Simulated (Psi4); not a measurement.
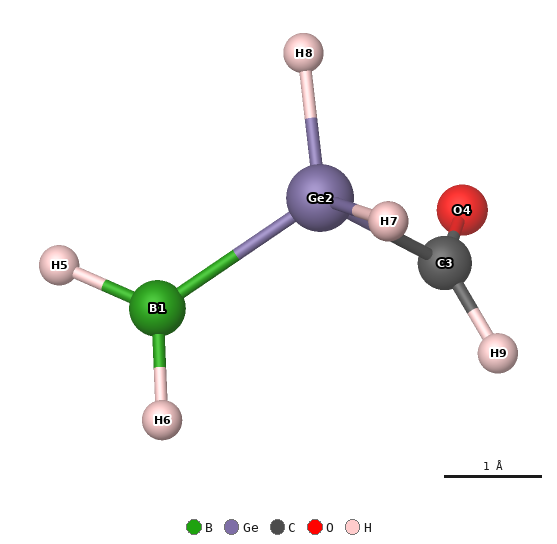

Figure 1. The structure (ball-and-stick view, seen at a tilt; atoms are numbered from 1 in the order of the input). Sticks mark near contacts. Bond lengths as drawn: B–Ge 2.05 Å, B–H 1.19 Å, C–Ge 2.02 Å, C–H 1.12 Å, C–O 1.20 Å and Ge–H 1.53 to 1.54 Å.

**Single-point calculation, with input and output: CH$_{5}$BGeO**

- system: CH$_{5}$BGeO, SMILES [BH2][GeH2][CH]=O
- method: PBE0/def2-TZVPP, RKS (Psi4 1.11)

The geometry comes from this level: PBE0-D4/def2-TZVP.

What the program printed:
```
Psi4 1.11 release

   => Loading Basis Set <=

    Name: DEF2-TZVPP
    Role: ORBITAL
    Keyword: BASIS

         ---------------------------------------------------------
                                   SCF
                              RKS Reference
                        1 Threads,   1525 MiB Core
         ---------------------------------------------------------

  ==> Geometry <==

    Molecular point group: c1
    Full point group: C1

    Geometry (in Angstrom), charge = 0, multiplicity = 1:

       Center              X                  Y                   Z               Mass
    ------------   -----------------  -----------------  -----------------  -----------------
         B           -1.357253347992     1.557690688742    -0.328924608941    11.009305360000
         GE           0.343346652008     0.444490688742    -0.054924608941    73.921177761000
         C           -0.258853347992    -1.356209311258     0.642375391059    12.000000000000
         O           -0.341253347992    -2.331809311258    -0.045224608941    15.994914619570
         H           -1.749953347992     1.842690688742    -1.418724608941     1.007825032230
         H           -2.001053347992     1.887790688742     0.621375391059     1.007825032230
         H            1.223746652008     1.029590688742     1.067975391059     1.007825032230
         H            1.194746652008     0.183390688742    -1.304424608941     1.007825032230
         H           -0.526553347992    -1.405909311258     1.724575391059     1.007825032230

  Running in c1 symmetry.

  Rotational constants: A =      0.31107  B =      0.09631  C =      0.08220 [cm^-1]
  Rotational constants: A =   9325.73848  B =   2887.37717  C =   2464.18664 [MHz]
  Nuclear repulsion =  231.970287211254714

  Charge       = 0
  Multiplicity = 1
  Electrons    = 56
  Nalpha       = 28
  Nbeta        = 28

  ==> Algorithm <==

  SCF Algorithm Type is DF.
  DIIS enabled.
  MOM disabled.
  Fractional occupation disabled.
  Guess Type is SAD.
  Energy threshold   = 1.00e-06
  Density threshold  = 1.00e-06
  Integral threshold = 1.00e-12

  ==> Primary Basis <==

  Basis Set: DEF2-TZVPP
    Blend: DEF2-TZVPP
    Number of shells: 79
    Number of basis functions: 211
    Number of Cartesian functions: 238
    Spherical Harmonics?: true
    Max angular momentum: 3

  ==> DFT Potential <==

   => LibXC <=

    Version 7.1.2

   => Composite Functional: PBE0 <=

    PBE0 Hyb-GGA Exchange-Correlation Functional

    Deriv               =              1
    GGA                 =           TRUE
    Meta                =          FALSE

    Exchange Hybrid     =           TRUE
    MP2 Hybrid          =          FALSE

   => Exchange Functionals <=

    0.7500   Perdew, Burke & Ernzerhof

   => Exact (HF) Exchange <=

    0.2500               HF

   => Correlation Functionals <=

    1.0000   Perdew, Burke & Ernzerhof

   => LibXC Density Thresholds  <==

    XC_HYB_GGA_XC_PBEH:  1.00E-15

   => Molecular Quadrature <=

    Radial Scheme          =       TREUTLER
    Pruning Scheme         =           NONE
    Nuclear Scheme         =       TREUTLER

    Blocking Scheme        =         OCTREE
    BS radius alpha        =              1
    Pruning alpha          =              1
    Radial Points          =             75
    Spherical Points       =            302
    Total Points           =         195190
    Total Blocks           =           1510
    Max Points             =            256
    Max Functions          =            207
    Weights Tolerance      =       1.00E-15

   => Loading Basis Set <=

    Name: (DEF2-TZVPP AUX)
    Role: JKFIT
    Keyword: DF_BASIS_SCF

  ==> Integral Setup <==

  DFHelper Memory: AOs need 0.198 GiB; user supplied 0.299 GiB.
  SCF_SUBTYPE=INCORE selected. In-core MEM_DF algorithm will be used.
  Using in-core AOs.

  ==> MemDFJK: Density-Fitted J/K Matrices <==

    J tasked:                   Yes
    K tasked:                   Yes
    wK tasked:                   No
    Memory [MiB]:               306
    Algorithm:                 Core
    Schwarz Cutoff:           1E-12
    Mask sparsity (%):       4.8786
    Fitting Condition:        1E-10

   => Auxiliary Basis Set <=

  Basis Set: (DEF2-TZVPP AUX)
    Blend: DEF2-UNIVERSAL-JKFIT
    Number of shells: 165
    Number of basis functions: 583
    Number of Cartesian functions: 742
    Spherical Harmonics?: true
    Max angular momentum: 5

  Cached 100.0% of DFT collocation blocks in 0.818 [GiB].

  Minimum eigenvalue in the overlap matrix is 7.5168325287E-04.
  Reciprocal condition number of the overlap matrix is 1.1635612243E-04.
    Using symmetric orthogonalization.

  ==> Pre-Iterations <==

  SCF Guess: Superposition of Atomic Densities via on-the-fly atomic UHF (no occupation information).

   -------------------------
    Irrep   Nso     Nmo
   -------------------------
     A        211     211
   -------------------------
    Total     211     211
   -------------------------

  ==> Iterations <==

                           Total Energy        Delta E     RMS |[F,P]|

   @DF-RKS iter SAD: -2213.94047793761683   -2.21394e+03   0.00000e+00
   @DF-RKS iter   1: -2215.96116549462295   -2.02069e+00   1.51189e-02 DIIS/ADIIS
   @DF-RKS iter   2: -2201.87749024175037    1.40837e+01   4.80422e-02 DIIS/ADIIS
   @DF-RKS iter   3: -2217.48813494930164   -1.56106e+01   5.88415e-03 DIIS/ADIIS
   @DF-RKS iter   4: -2217.64360637361915   -1.55471e-01   2.43557e-03 DIIS/ADIIS
   @DF-RKS iter   5: -2217.73592514768734   -9.23188e-02   6.15754e-04 DIIS/ADIIS
   @DF-RKS iter   6: -2217.74116286241588   -5.23771e-03   1.80077e-04 DIIS/ADIIS
   @DF-RKS iter   7: -2217.74203127524152   -8.68413e-04   2.88998e-05 DIIS
   @DF-RKS iter   8: -2217.74204986814084   -1.85929e-05   5.82780e-06 DIIS
   @DF-RKS iter   9: -2217.74205060487657   -7.36736e-07   2.32766e-06 DIIS
   @DF-RKS iter  10: -2217.74205075887994   -1.54003e-07   3.90836e-07 DIIS
  Energy and wave function converged.

  ==> Post-Iterations <==

   Electrons on quadrature grid:
      Ntotal   =   55.9999949516 ; deviation = -5.048e-06

    Orbital Energies [Eh]
    ---------------------

    Doubly Occupied:

       1A   -399.092139     2A    -49.911252     3A    -44.392066
       4A    -44.391622     5A    -44.391223     6A    -19.229283
       7A    -10.324492     8A     -6.821819     9A     -6.279052
      10A     -4.434689    11A     -4.433731    12A     -4.432416
      13A     -1.231607    14A     -1.230907    15A     -1.229046
      16A     -1.228117    17A     -1.228002    18A     -1.100641
      19A     -0.650514    20A     -0.576025    21A     -0.512444
      22A     -0.484730    23A     -0.432592    24A     -0.425311
      25A     -0.389933    26A     -0.348660    27A     -0.321337
      28A     -0.256624

    Virtual:

      29A     -0.101314    30A     -0.046194    31A      0.040225
      32A      0.049419    33A      0.054840    34A      0.067782
      35A      0.086702    36A      0.099294    37A      0.112205
      38A      0.131645    39A      0.139593    40A      0.153067
      41A      0.172439    42A      0.178226    43A      0.220884
      44A      0.237308    45A      0.252430    46A      0.283531
      47A      0.311554    48A      0.323606    49A      0.335553
      50A      0.366696    51A      0.370677    52A      0.393413
      53A      0.409049    54A      0.426339    55A      0.427484
      56A      0.450687    57A      0.457508    58A      0.467801
      59A      0.483138    60A      0.514364    61A      0.530963
      62A      0.534036    63A      0.585321    64A      0.587857
      65A      0.631835    66A      0.648255    67A      0.659893
      68A      0.680061    69A      0.715531    70A      0.752371
      71A      0.766686    72A      0.797391    73A      0.816151
      74A      0.842625    75A      0.853909    76A      0.879059
      77A      0.911497    78A      0.925622    79A      0.931913
      80A      0.955752    81A      0.976586    82A      0.990914
      83A      1.017384    84A      1.031896    85A      1.055736
      86A      1.068264    87A      1.123100    88A      1.144253
      89A      1.177386    90A      1.203963    91A      1.243115
      92A      1.251455    93A      1.272587    94A      1.307300
      95A      1.331642    96A      1.352677    97A      1.375743
      98A      1.399278    99A      1.414953   100A      1.426995
     101A      1.445251   102A      1.465189   103A      1.481895
     104A      1.519131   105A      1.568460   106A      1.577117
     107A      1.594760   108A      1.669296   109A      1.719825
     110A      1.789987   111A      1.882474   112A      1.929523
     113A      1.946677   114A      1.961754   115A      1.974547
     116A      2.005447   117A      2.014797   118A      2.053683
     119A      2.075733   120A      2.128952   121A      2.185302
     122A      2.206957   123A      2.220732   124A      2.253210
     125A      2.265924   126A      2.320899   127A      2.523527
     128A      2.559751   129A      2.586297   130A      2.671609
     131A      2.724442   132A      2.740037   133A      2.786870
     134A      2.790128   135A      2.802094   136A      2.831613
     137A      2.909490   138A      2.928637   139A      2.966787
     140A      2.993300   141A      3.018370   142A      3.028406
     143A      3.041946   144A      3.118582   145A      3.155928
     146A      3.189788   147A      3.255724   148A      3.266149
     149A      3.324116   150A      3.334812   151A      3.361261
     152A      3.392993   153A      3.408767   154A      3.470971
     155A      3.488825   156A      3.539324   157A      3.603280
     158A      3.619196   159A      3.626390   160A      3.636930
     161A      3.660882   162A      3.701040   163A      3.719080
     164A      3.754726   165A      3.801405   166A      3.855530
     167A      3.871629   168A      3.889150   169A      3.912256
     170A      3.931977   171A      3.940316   172A      3.980480
     173A      4.049468   174A      4.096714   175A      4.122298
     176A      4.150324   177A      4.182734   178A      4.189239
     179A      4.277539   180A      4.316742   181A      4.347382
     182A      4.398781   183A      4.423097   184A      4.495552
     185A      4.573473   186A      4.600558   187A      4.696163
     188A      4.701973   189A      4.794687   190A      4.832514
     191A      4.900033   192A      4.991764   193A      5.044284
     194A      5.135209   195A      5.163904   196A      5.198677
     197A      5.233785   198A      5.573832   199A      5.723597
     200A      6.109542   201A      6.342194   202A      6.349832
     203A      6.376978   204A      6.433648   205A      6.584404
     206A      6.782162   207A      6.943508   208A      7.061589
     209A     14.977000   210A     23.070832   211A     43.819185

    Final Occupation by Irrep:
              A
    DOCC [    28 ]
    NA   [    28 ]
    NB   [    28 ]

  @DF-RKS Final Energy: -2217.74205075887994

   => Energetics <=

    Nuclear Repulsion Energy =            231.9702872112547141
    One-Electron Energy =               -3547.6307658572964101
    Two-Electron Energy =                1172.3151449616575519
    DFT Exchange-Correlation Energy =     -74.3967170744958963
    Empirical Dispersion Energy =           0.0000000000000000
    VV10 Nonlocal Energy =                  0.0000000000000000
    Total Energy =                      -2217.7420507588799410

Computation Completed

Properties will be evaluated at   0.000000,   0.000000,   0.000000 [a0]

Properties computed using the SCF density matrix

 Multipole Moments:

 ------------------------------------------------------------------------------------
     Multipole            Electronic (a.u.)      Nuclear  (a.u.)        Total (a.u.)
 ------------------------------------------------------------------------------------

 L = 1.  Multiply by 2.5417464519 to convert [e a0] to [Debye]
 Dipole X            :          3.6048595           -3.6686907           -0.0638311
 Dipole Y            :          3.0976859           -2.3470803            0.7506056
 Dipole Z            :         -1.0697476            1.4759175            0.4061699
 Magnitude           :                                                    0.8558371

 ------------------------------------------------------------------------------------

	total time  =         11 seconds =       0.18 minutes

    Psi4 run time: 0:00:11.19
```

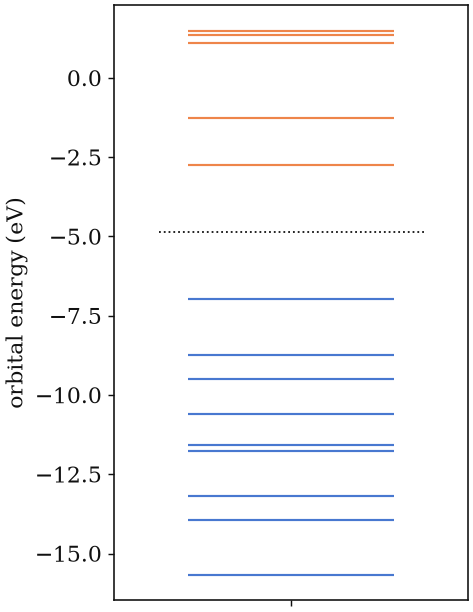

Figure 2. Orbital energies near the frontier; the dotted line parts filled from empty levels, and levels within 0.02 eV of each other stand side by side. Highest filled −6.98 eV, lowest empty −2.76 eV, 4.22 eV apart.

This output came from the following input.

Input (job.inp):
```
memory 1600 MB

molecule {
  0 1
  B     -0.961500     1.346800    -0.431300
  Ge     0.739100     0.233600    -0.157300
  C      0.136900    -1.567100     0.540000
  O      0.054500    -2.542700    -0.147600
  H     -1.354200     1.631800    -1.521100
  H     -1.605300     1.676900     0.519000
  H      1.619500     0.818700     0.965600
  H      1.590500    -0.027500    -1.406800
  H     -0.130800    -1.616800     1.622200
  units angstrom
  symmetry c1
}

set basis def2-TZVPP
set reference rks
set scf_type df

e = energy('pbe0')
```

Launched with:
```bash
psi4 job.inp job.out -n 1
```

Summary:

| quantity | value |
| --- | --- |
| outcome | converged |
| total energy | −2217.742051 hartree |
| basis functions | 211 |
| HOMO | −6.98 eV |
| LUMO | −2.76 eV |
| dipole moment | 2.18 D |
| hardware | 1 thread of Intel Xeon (Granite Rapids), 16 GiB of memory available, shared host |
| wall time | 12 s |
| peak memory | 1.3 GiB |
